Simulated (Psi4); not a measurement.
# BLYP/def2-SVP (core potential) run of CH3Cl2Pb− (SMILES [CH3][Pb-]([Cl])[Cl])

Aim: the energy change on altering one bond length of CH3Cl2Pb− at BLYP/def2-SVP (core potential), from 2 runs. 

Program for the calculation: Psi4 1.11.

### Step 1. The system as given

The species is CH3Cl2Pb− (7 atoms), typed as a singlet with charge -1. SMILES: `[CH3][Pb-]([Cl])[Cl]`. The shape comes from GFN2-xTB, which is rough for such elements, and wasn't checked as a minimum.

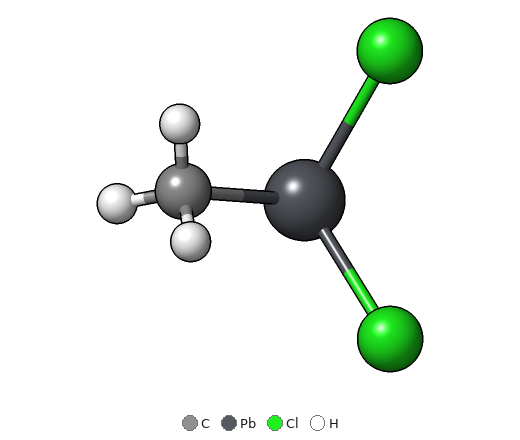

The structure, seen from a chosen angle (carbon grey, lead dark grey, chlorine green, hydrogen white).

### Step 2. Energy and forces at BLYP/def2-SVP (core potential)

The input, calc.py:

```python
import psi4

psi4.set_memory(1600000000)
psi4.set_num_threads(1)
psi4.core.set_output_file('psi4.out', False)

molecule = psi4.geometry("""
-1 1
C     -1.033460    -0.001700    -0.010310
Pb     1.161720     0.001720    -0.982990
Cl     2.046150    -2.096670     0.289000
Cl     2.035410     2.105320     0.288230
H     -1.782520    -0.144760    -0.789970
H     -1.261030     0.933400     0.491200
H     -1.166290    -0.797300     0.714840
symmetry c1
""")

psi4.set_options({
    'basis': 'def2-SVP',
    'puream': True,
    'e_convergence': 1e-09,
    'd_convergence': 1e-08,
    'scf_type': 'pk',
    'dft_radial_points': 99,
    'dft_spherical_points': 590,
})

e, wfn = psi4.gradient("BLYP", return_wfn=True)
psi4.oeprop(wfn, "MAYER_INDICES", "LOWDIN_CHARGES", "DIPOLE", title="BLYP")
print('gradient / Eh bohr^-1')
print(e.np.round(6))
print(f'energy = {wfn.energy():.10f} Eh')
for k, v in sorted(psi4.core.scalar_variables().items()):
    print(f'{k:45s} {v:18.10f}')
```

Run with:

```console
python calc.py
```

psi4.out:

```text
gradient() will perform analytic gradient computation.

   => Loading Basis Set <=

    Name: DEF2-SVP
    Role: ORBITAL
    Keyword: BASIS

    !!!  WARNING: ECP capability is in beta. Please check occupations closely.  !!!

         ---------------------------------------------------------
                                   SCF
                              RKS Reference
                        1 Threads,   1525 MiB Core
         ---------------------------------------------------------

  ==> Geometry <==

    Molecular point group: c1
    Full point group: C1

    Geometry (in Angstrom), charge = -1, multiplicity = 1:

[... 144 lines left out ...]
   @RKS iter SAD: -1151.23917087572841   -1.15124e+03   0.00000e+00
[... 4 lines left out ...]
   @RKS iter   5: -1152.95278727998789   -1.26606e-02   4.43776e-04 ADIIS/DIIS
[... 4 lines left out ...]
   @RKS iter  10: -1152.95410597473438   -1.60614e-08   2.89915e-07 DIIS
[... 30 lines left out ...]
    Final Occupation by Irrep:
[... 12 lines left out ...]
    DFT Exchange-Correlation Energy =     -79.3123398301253815
[... 18 lines left out ...]
 Dipole Y            :         -0.0534934            0.0491352           -0.0043582
[... 128 lines left out ...]
 Dipole Z            :        -57.0433846           55.4820961           -1.5612885
[... 29 lines left out ...]
                 6                   7

    1     0.96672070657061     0.96802639876533
    2     0.00876333844564     0.00824991079866
    3     0.00102941899475     0.01659879575890
    4     0.01546339853533     0.00018562289921
    5    -0.00327208843735    -0.00289427698892
    6     0.00000000000000    -0.00026585847336
    7    -0.00026585847336     0.00000000000000

  Atomic Valences:

 #  #
 Irrep: 1
      1:    3.741142924074062
      2:    2.503560889487262
      3:    0.876382900175154
      4:    0.875318105851994
      5:    0.968430078110585
      6:    0.988438915635630
      7:    0.989900592759824
```

On the terminal:

```text
gradient / Eh bohr^-1
[[-6.3550e-03 -1.0900e-04  3.1220e-03]
 [ 4.4500e-03 -3.8000e-05  1.3542e-02]
 [-3.0370e-03  6.7430e-03 -6.0520e-03]
 [-3.0140e-03 -6.7400e-03 -6.0150e-03]
 [ 9.0320e-03  2.2280e-03  1.2887e-02]
 [ 2.7900e-04 -1.6179e-02 -6.7670e-03]
 [-1.4310e-03  1.4095e-02 -1.0727e-02]]
energy = -1152.9541059752 Eh
CURRENT ENERGY                                  -1152.9541059752
CURRENT REFERENCE ENERGY                        -1152.9541059752
DD SOLVATION ENERGY                                 0.0000000000
DFT FUNCTIONAL TOTAL ENERGY                     -1152.9541059752
DFT TOTAL ENERGY                                -1152.9541059752
DFT VV10 ENERGY                                     0.0000000000
DFT XC ENERGY                                     -79.3123398301
GRID ELECTRONS ALPHA                               32.9999987510
GRID ELECTRONS BETA                                32.9999987510
GRID ELECTRONS TOTAL                               65.9999975019
NUCLEAR REPULSION ENERGY                          280.7601768606
ONE-ELECTRON ENERGY                             -2234.1062873854
PCM POLARIZATION ENERGY                             0.0000000000
PE ENERGY                                           0.0000000000
SCF ITERATION ENERGY                            -1152.9541059752
SCF ITERATIONS                                     13.0000000000
SCF TOTAL ENERGY                                -1152.9541059752
TWO-ELECTRON ENERGY                               879.7043443797
XC GRID RADIAL POINTS                              99.0000000000
XC GRID SPHERICAL POINTS                          590.0000000000
XC GRID TOTAL POINTS                           384705.0000000000
```

Wall time 26 s (1 thread of AMD EPYC 7R43 (Zen 3), shared host); peak memory 0.69 GiB.

### Step 3. The distorted shape: a single-point energy at BLYP/def2-SVP (core potential)

The input, ch3cl2pb.dat:

```
memory 1600 MB

molecule geom {
  -1 1
  C     -0.927192     0.634802    -0.590450
  Pb     1.267988     0.638222    -1.563130
  Cl     2.152418    -1.460168    -0.291140
  Cl     2.141678     2.741822    -0.291910
  H     -1.676252     0.491742    -1.370110
  H     -1.154762     1.569902    -0.088940
  H     -1.166290    -0.797300     0.714840
  symmetry c1
  no_reorient
  no_com
}

set {
  basis def2-SVP
  reference rks
  puream true
  e_convergence 1e-09
  d_convergence 1e-08
  scf_type pk
  dft_radial_points 99
  dft_spherical_points 590
}

energy_value, wavefunction = energy('blyp', return_wfn=True)
oeprop(wavefunction, 'WIBERG_LOWDIN_INDICES', 'MAYER_INDICES', 'LOWDIN_CHARGES', title='BLYP')
print_variables()
```

Run with:

```console
psi4 ch3cl2pb.dat ch3cl2pb.out -n 1
```

ch3cl2pb.out:

```text
Psi4 1.11 release

   => Loading Basis Set <=

    Name: DEF2-SVP
    Role: ORBITAL
    Keyword: BASIS

    !!!  WARNING: ECP capability is in beta. Please check occupations closely.  !!!

         ---------------------------------------------------------
                                   SCF
                              RKS Reference
                        1 Threads,   1525 MiB Core
         ---------------------------------------------------------

  ==> Geometry <==

    Molecular point group: c1
    Full point group: C1

    Geometry (in Angstrom), charge = -1, multiplicity = 1:

[... 145 lines left out ...]
   @RKS iter   1: -1152.11451522938296   -1.07395e+00   1.17330e-02 ADIIS/DIIS
[... 4 lines left out ...]
   @RKS iter   6: -1152.84734868889245   -3.74899e-03   4.79819e-04 ADIIS/DIIS
[... 4 lines left out ...]
   @RKS iter  11: -1152.84889810977984   -6.92344e-08   8.06636e-07 DIIS
[... 4 lines left out ...]
  Energy and wave function converged.
[... 38 lines left out ...]
    Two-Electron Energy =                 876.6622575535840269
[... 18 lines left out ...]
 Dipole X            :       -175.3507037          172.5979694           -2.7527343
[... 114 lines left out ...]
  "SCF TOTAL ENERGY"            =>   -1152.848898113699
[... 5 lines left out ...]
  Array Variable Map:
  ----------------------------------------------------------------------------
  "CURRENT DIPOLE"              =>      -2.752734325595 ... 0.253390219208 1 by 3
  "SCF DIPOLE"                  =>      -2.752734325595 ... 0.253390219208 1 by 3
  "SCF TOTAL ENERGIES"          =>   -1151.040569118958 ... -1152.848898113699 1 by 16

    Psi4 run time: 0:00:17.56
```

Run time: 20 s. Hardware: 1 thread of AMD EPYC 7R43 (Zen 3), shared host; peak memory 0.7 GiB.

### Step 4. Summary of results

At BLYP/def2-SVP (core potential):

```
                                                         quantity           value
                                        first shape: total energy  -1152.95411 Eh
                                         first shape: HOMO energy        -0.24 eV
                                         first shape: LUMO energy         3.29 eV
                                       first shape: HOMO–LUMO gap         3.53 eV
                            first shape: largest force on an atom      0.914 eV/Å
                                    distorted shape: total energy  -1152.84890 Eh
                                     distorted shape: HOMO energy        -0.58 eV
                                     distorted shape: LUMO energy         1.94 eV
                                   distorted shape: HOMO–LUMO gap         2.53 eV
energy change with the C1–H7 bond stretched from 1.085 to 1.952 Å        2.863 eV
```

In words: One bond (distorted shape) is far stretched, which a spin-restricted single reference describes badly; a broken-symmetry solution may lie lower. With the C1–H7 bond stretched from 1.085 to 1.952 Å the energy rises by 2.86 eV (66 kcal/mol). The first shape isn't relaxed at this level, so the change isn't measured from a minimum. A restricted reference can't describe the breaking bond well at this length. The largest force (first shape) is 0.91 eV/Å: the shape isn't a stationary point for this species at this level.
